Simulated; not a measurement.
**Single-point calculation, with input and output: O**

System: O (2 atoms in the cell).
Method: DFT, PBE, all-electron datasets made for the crystal, no spin polarisation.

Figures and captions count atoms from 1; the log counts them from 0 in places.

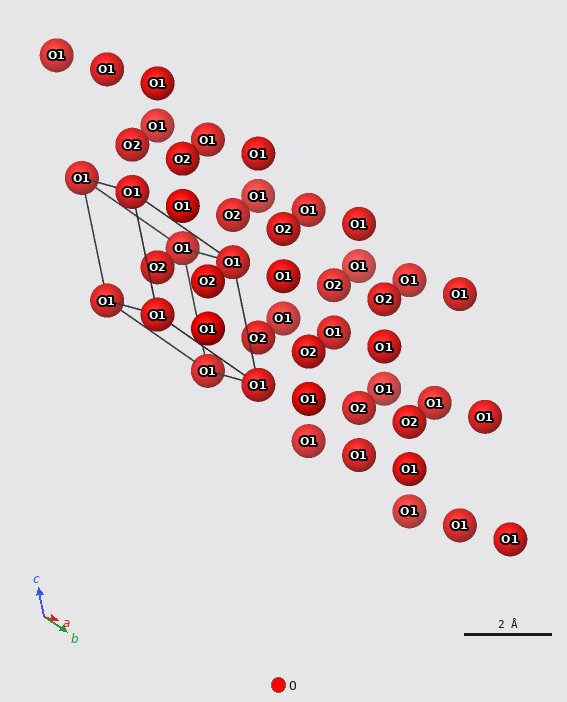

**Figure 1.** The input geometry (ball-and-stick view of the reduced cell, repeated 2 × 3 × 2, seen slightly off an axis; atoms are numbered from 1 in the order of the input). An atom can appear more than once, as a periodic image.

The input
```yaml
crystal:
  lattice:
    - [0.0, 2.157910726, 2.2019497204]
    - [2.157910726, 0.0, 2.2019497204]
    - [2.157910726, 2.157910726, 0.0]
  atoms:
    - { symbol: O, position: [0.0, 0.0, 0.0] }
    - { symbol: O, position: [0.25, 0.25, 0.25] }
kpoints:
  mp_grid: { grid: [20, 20, 20] }
scf:
  occupations: { method: fermi_dirac, width: 0.03 }
  n_extra_bands: 8
  convergence: { dr2_threshold: 1.0e-05 }
hamiltonian:
  xc: pbe
  pseudopotentials: { kind: all_electron, datasets: crystal }
output:
  forces: true
  stress: true
  eigenvalues: true
  efg: { contact_densities: true }
```

Hardware: 1 thread of Intel Xeon @ 2.50GHz (Skylake/Cascade Lake), 12 GiB of memory available, shared host.

Launch command:
```bash
dft run input.yaml --threads 1 --pin off --max-ram 2048MiB --backend cpu --events-out ev --progress --plain --runs-dir out
```

Log
```
Warning: scf.convergence.dr2_threshold = 1e-5 eV is looser than this run's default, which is 1e-7 eV or tighter. The error in the forces grows as the threshold's square root, so leave the key out unless less accurate forces are enough
Warning: output.stress: scf.convergence.dr2_threshold = 1e-5 eV is looser than the 6.25e-8 eV advised for a printed stress on datasets or a basis made for the crystal, by an estimate of what a threshold leaves in their stress. Set scf.convergence.dr2_threshold to 6.25e-8 eV or tighter
hamiltonian.pseudopotentials.datasets: crystal makes datasets for this crystal and solves the spheres of its atoms anew in each pass: cutoff 460.0 eV, the density's 1840.0 eV; recipe 6e3fc725f32b.33, for an error of 0.50 meV an atom under PBE, 1.0 meV for the cell; an energy difference from a run of another recipe may be off by several times the error for the cell, under r2SCAN by more, where some 0.1 meV an atom stays at smaller errors; O in spheres of 0.937 Å, 6 of its electrons in bands
scf.n_extra_bands = 8 over 6 filled bands (N_el = 12.0): the run solves 14 bands
Engine: dft, x86_64-unknown-linux-gnu
Pseudopotentials: kind: all_electron
Pseudopotential: O, paw, valence charge 6, recommended cutoff 460 eV (normal), crystal/all_electron/pbe/scalar/gaussian/O, Koelling and Harmon's equation, gaussian nucleus
Functional definition: PBE
  parameter kappa = 0.804
  parameter beta = 0.06672455060314922
  exchange = pbe_x(kappa = kappa, mu = beta*pi^2/3)
  correlation = pbe_c(beta = beta)
Crystal: 2 atoms, lattice volume = 20.507 Å³
Basis set: ecut = 460 eV, 459 PW (Γ), exchange–correlation on 48×48×48 points (8 copies of the dense FFT grid, shifted against one another)
Bands: 14, of which v1, the nominal top of the filled ones, is band 6 counted from 1 (5 counted from 0)
Symmetry: 16 space group operations
Space group: I41/amd (ITA 141), of the structure as read, at distance tolerance 2.7e-5 Å
k-points: 641 of 8000
Non-local potential: O, projectors of the file, l = 0: 1, l = 1: 2
PAW form: soft (Blöchl's): semilocal exchange-correlation on the pseudo side does not see the compensation charge
PAW one-centre angular grid: O, 110 points (default); XC on its mesh's 1923 points in the sphere
Initial density: superposition of atomic densities (neutral atoms: chi_scale 0, normalization atom)
Initial wavefunctions: pseudopotential atomic-orbital guess
Functional: x = pbe(κ = 0.804, μ = 0.2195149727645171), c = pbe(β = 0.06672455060314922)
iter 1 solved again at ethr=1.62e-4 eV; its pass at ethr=1.00e-1 eV (dr2=1.94e-2 eV) is discarded
SCF iter   1: F=—  HF=-4087.971258 eV  |F-HF|=—  |Δ(HF+E_count)|=         —  Δρ=1.22e-2  dr2=1.94e-2  ethr=1.62e-4  ⟨swp⟩=5.0  Hψ=61287  notcnv=0
preconditioner: auto → LDOS  [metal: Δε(μ)=0.005 eV  Ē_g=25.119 eV  σ=0.030 eV  W_gap=0.04  n_scr=0 (ndim 8)  ℏωp=28.4 eV  f_vac=0.023  D(μ)=1.30/eV (n_scr^D=14)  β→1.0]
iter 2 solved again at ethr=1.45e-5 eV; its pass at ethr=1.62e-4 eV (dr2=1.73e-3 eV) is discarded
SCF iter   2: F=—  HF=-4087.967982 eV  |F-HF|=—  |Δ(HF+E_count)|=   3.28e-3  Δρ=3.44e-3  dr2=1.71e-3  ethr=1.45e-5  ⟨swp⟩=2.2  Hψ=37572  notcnv=0  defer=63
SCF iter   3: F=—  HF=-4087.967637 eV  |F-HF|=—  |Δ(HF+E_count)|=   3.45e-4  Δρ=7.51e-4  dr2=4.17e-5  ethr=1.43e-5  ⟨swp⟩=2.5  Hψ=18115  notcnv=0  defer=35
SCF iter   4: F=-4087.967682 eV  HF=-4087.967684 eV  |F-HF|=1.89e-6  |Δ(HF+E_count)|=   4.75e-5  Δρ=1.91e-4  dr2=4.58e-6  ethr=3.47e-7  ⟨swp⟩=2.5  Hψ=13634  notcnv=0  defer=12
1093 of the run's printed levels, from 24.04 eV on, may lie off, as they stand: their residual norms reach 0.54 eV (residual_norms_ev in the JSON report holds each one's)
SCF 1 converged in 4 iterations: F = -4087.967685 eV  dr2 = 4.58e-6
  Residual-converged pass: ⟨swp⟩=3.0  Hψ=15987  notcnv=0  max |occ|·‖R‖ = 6.6e-5 eV (tolerance 6.7e-5 eV)  dr2=4.42e-6  dr2_onsite=2.36e-6  max |Δocc| = 6.2e-8
  greatest PAW one-centre occupation: 0.918 electrons in one spin orbital (limit 2), on the O atom at site 1 (counted from 0), in its partial waves of l = 0
```

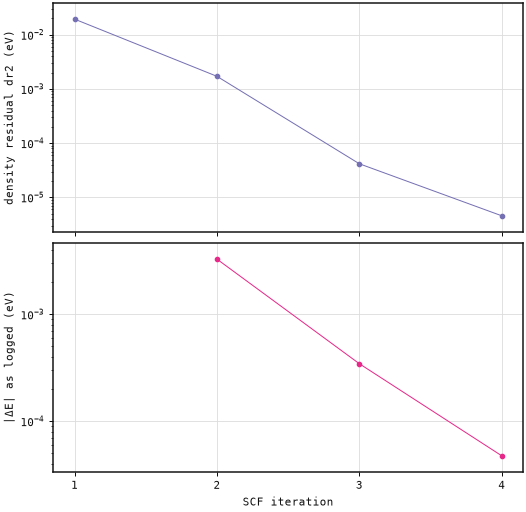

**Figure 2.** Convergence of the self-consistent field: density residual dr2 and size of the energy change against the SCF iteration. The residual falls at every step.

```
SCF converged after 4 iterations
Free energy (F): -4087.967685 eV
Harris-Foulkes:  -4087.967687 eV  (|F-HF|=1.89e-6)
Internal energy: -4087.963739 eV  (E = F + TS)
E sigma→0 (E₀):  -4087.965712 eV
Entropy (-TS):   -0.003946 eV (-1.973 meV/atom)
Past the cutoff: the bands carry plane waves up to 1.75 times it, of which those up to 1.5 times it add -0.000045 eV an atom, each by itself; the spheres take 0.000063 eV an atom off the energy for waves past 1.75 times it
By the cutoff:   a pressure is off by up to 0.005 GPa (1.2 times the spheres' own share and the shells' term, over an atom's volume, and 0.004 GPa: a bound that held against runs at twice the plane waves)
Past the cutoffs: a stress includes 0.0008 GPa for waves and charges beyond them, in addition to the slope of what the spheres take
In the spheres:  the bands' charges fall short by 1.4e-7 e at most (sound up to 1e-3)
Fermi energy:    3.210349 eV
--- Per-component energies (eV) ---
  E_band       = -64.223725
  E_kinetic    = 276.617167
  E_local      = -472.061950  (includes V_loc(G=0)·N_el)
  E_nonlocal   = -44.593915
  E_hartree    = 218.907811
  E_xc         = -118.944245
  E_vxc        = -154.432115  (∫ρ·V_xc dr)
  E_paw        = -3984.380531  (= ΣΔE_a)
  E_vpaw       = -786.725045  (= ΣTr[D̂ρ^β])
  E_ewald      = -642.723172
  E_smearing   = -0.003946  (= −TS)
  E_closure    = 679.215095  (closes the sum)
  Σ components = -4087.967685   (vs F -4087.967685, Δ=0.00e0)
  The terms above E_closure are by the made datasets' own strengths, without shells solved beside the bands.
--- Forces (eV/Å), atoms counted from 1 ---
  atom   1  O      0.00000000     0.00000000     0.00000000
  atom   2  O      0.00000000     0.00000000     0.00000000
  max |Σ_I F_I| component: 2.78e-17 eV/Å
--- Stress (GPa, compression-positive) ---
        4.820689       0.000000       0.000000
        0.000000       4.820689       0.000000
        0.000000       0.000000       6.133524
  P = ⅓ Tr σ = 5.2583 GPa (52.583 kbar)
--- PAW observables at the nuclei: V_zz in 10²¹ V/m², potentials from the cell's mean, atoms counted from 1 ---
  atom   1  O  V_zz =    +0.906759   η = 0.0000   by run symmetry: allowed
            electrostatic potential = -615.618422 V   contact ρ = 2174.076930 e/Å³
  atom   2  O  V_zz =    +0.906759   η = 0.0000   by run symmetry: allowed
            electrostatic potential = -615.618422 V   contact ρ = 2174.076930 e/Å³
--- Band table (eV; the first three rows and the last of 641) ---
  k-point 0: bands = ["-18.5836", "-10.2594", "-0.8234", "-0.6687", "-0.6687", "2.4890", "2.4890", "2.6073", "13.2045", "26.8459", "27.1802", "27.3165"]
  k-point 1: bands = ["-18.5531", "-10.3196", "-0.8516", "-0.7011", "-0.6988", "2.5191", "2.5271", "2.6435", "13.2894", "26.1280", "26.6447", "26.8233"]
  k-point 2: bands = ["-18.4625", "-10.4950", "-0.9335", "-0.7908", "-0.7868", "2.6117", "2.6332", "2.7478", "13.5313", "25.3465", "25.8681", "25.9513"]
  k-point 640: bands = ["-15.0589", "-15.0589", "-2.7397", "-2.7397", "1.0156", "1.0156", "4.9789", "4.9789", "16.6778", "16.6778", "27.2624", "27.2624"]
```

Key numbers

```csv
quantity,value
outcome,converged
space group (tolerance 0.01 Å),I4₁/amd (141)
electrons in bands (core shells apart),12
free energy,−4087.9677 eV
Fermi energy,3.210 eV
pressure,5.26 GPa
largest force (length of the vector),under 0.001 eV/Å
wall time,47 s
peak memory,0.86 GiB
```

Remarks

Settings chosen away from the usual ones: scf.n_extra_bands = 8, scf.convergence.dr2_threshold = 1e-05, kpoints.mp_grid.grid = [20, 20, 20]. These settings are looser than, or depart from, a standard set-up, so the numbers are not reference values for this system. The program warns: the SCF threshold is loose for the printed forces; some printed levels are not accurate; the SCF threshold is looser than advised for the printed stress.
